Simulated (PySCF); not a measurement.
NMR shielding calculation of CH₆P₂Si

CH₆P₂Si, computed with GIAO PBE0/6-31G NMR shielding, non-relativistic, gas phase (PySCF 2.14.0).

The geometry comes from this level: GFN2-xTB. It belongs to a series of runs on one base structure; here: PBE0/6-31G; level_shift 0.2. Figures and captions count atoms from 1; the log counts them from 0 in places.

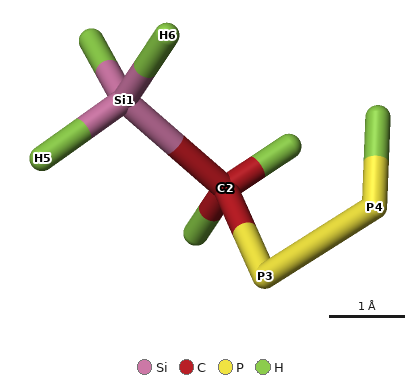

Figure 1. The structure (stick view, seen at a tilt; atoms are numbered from 1 in the order of the input).

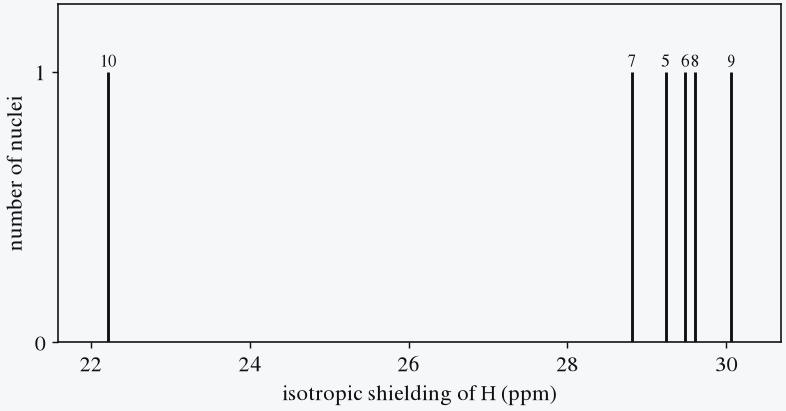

Figure 2. Isotropic shieldings of the hydrogen nuclei in this fixed geometry, labelled by atom number; shielding grows to the right, so chemical shift grows to the left. The least shielded is H10 (22.2 ppm), the most shielded H9 (30.1 ppm).

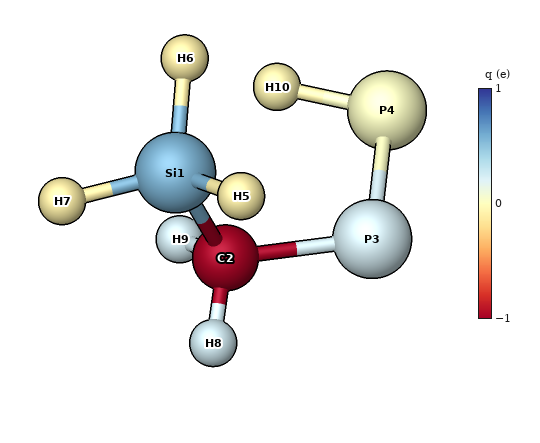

Figure 3. Mulliken charges, as the colour of each atom (ball-and-stick view, seen at a tilt; atoms are numbered from 1 in the order of the input; Mulliken charges depend strongly on the basis). By element: Si +0.55, C −0.97, P +0.02 to +0.23 and H −0.09 to +0.25 e.

The input and output of the run follow.

## Input file
```
{"job": {"kind": "nmr", "xc": "PBE0", "basis": "6-31G", "pop": true, "scf": {"level_shift": 0.2}}, "charge": 0, "multiplicity": 1}
Si    -1.281075     0.506409     0.258260
C     -0.033598    -0.768853    -0.432293
P      1.268390    -1.188050     0.819332
P      2.748070     0.182585     0.582981
H     -1.823885     0.009017     1.521177
H     -0.578836     1.775413     0.468227
H     -2.333212     0.667367    -0.746988
H     -0.561153    -1.694956    -0.663271
H      0.415683    -0.401009    -1.355243
H      2.188499     0.916731    -0.474709
```

The first line tells a small driver script what to run in PySCF; the rest is the geometry in Å.

Launch command:
```bash
OMP_NUM_THREADS=1 python <driver script> task.json out
```

## The program's output
```
final grid: 79224 points
cycle   1  E = -1013.2664272352  dE =  2.032e-01  |g| = 2.094e-01  |ddm| = 2.916e+00
cycle   2  E = -1013.2859032547  dE = -1.948e-02  |g| = 8.393e-02  |ddm| = 6.672e-01
cycle   3  E = -1013.2883964891  dE = -2.493e-03  |g| = 2.687e-02  |ddm| = 1.778e-01
cycle   4  E = -1013.2886936984  dE = -2.972e-04  |g| = 5.594e-03  |ddm| = 5.299e-02
cycle   5  E = -1013.2887150542  dE = -2.136e-05  |g| = 1.652e-03  |ddm| = 1.626e-02
cycle   6  E = -1013.2887183689  dE = -3.315e-06  |g| = 8.616e-04  |ddm| = 5.948e-03
cycle   7  E = -1013.2887191383  dE = -7.695e-07  |g| = 4.422e-04  |ddm| = 2.975e-03
cycle   8  E = -1013.2887193472  dE = -2.089e-07  |g| = 1.583e-04  |ddm| = 1.345e-03
cycle   9  E = -1013.2887193919  dE = -4.466e-08  |g| = 7.829e-05  |ddm| = 6.991e-04
cycle  10  E = -1013.2887194027  dE = -1.076e-08  |g| = 4.023e-05  |ddm| = 3.124e-04
cycle  11  E = -1013.2887194053  dE = -2.625e-09  |g| = 2.245e-05  |ddm| = 1.520e-04
cycle  12  E = -1013.2887194060  dE = -6.687e-10  |g| = 1.284e-05  |ddm| = 7.314e-05
level shift removed, Fock matrix diagonalised once more
converged SCF energy = -1013.2887194060

GIAO shielding tensors (ppm)
atom      isotropic    diamagn.    paramagn.     s11        s22        s33       span
  0 Si     490.619     882.163    -391.544    443.032    498.752    530.073     87.041
  1 C      159.017     257.495     -98.479    131.256    154.216    191.579     60.323
  2 P     -305.003     965.535   -1270.538  -1226.086   -231.614    542.691   1768.777
  3 P     -146.258     967.186   -1113.443   -985.060     59.956    486.331   1471.391
  4 H       29.237      29.682      -0.445     25.710     27.565     34.437      8.727
  5 H       29.482      30.264      -0.782     25.881     28.518     34.046      8.165
  6 H       28.816      29.981      -1.165     24.870     26.500     35.079     10.209
  7 H       29.608      31.754      -2.146     25.251     27.588     35.985     10.734
  8 H       30.065      32.830      -2.765     26.009     28.218     35.968      9.959
  9 H       22.213      32.059      -9.846     16.458     24.086     26.096      9.638
```

## Results in brief

- outcome: converged
- total energy: −1013.288719 hartree
- HOMO: −7.45 eV
- LUMO: −2.76 eV
- dipole moment: 3.05 D
- isotropic shielding, Si: 490.6 ppm
- isotropic shielding, C: 159.0 ppm
- isotropic shielding, P: −305.0 to −146.3 ppm
- isotropic shielding, H: 22.2 to 30.1 ppm
- hardware: 1 CPU thread, shared host
- wall time: 5 s
- peak memory: 0.39 GiB

Settings chosen away from the usual ones: PBE0/6-31G; level_shift 0.2.

Hardware: one thread of Arm Neoverse V2. The machine was shared with other jobs.
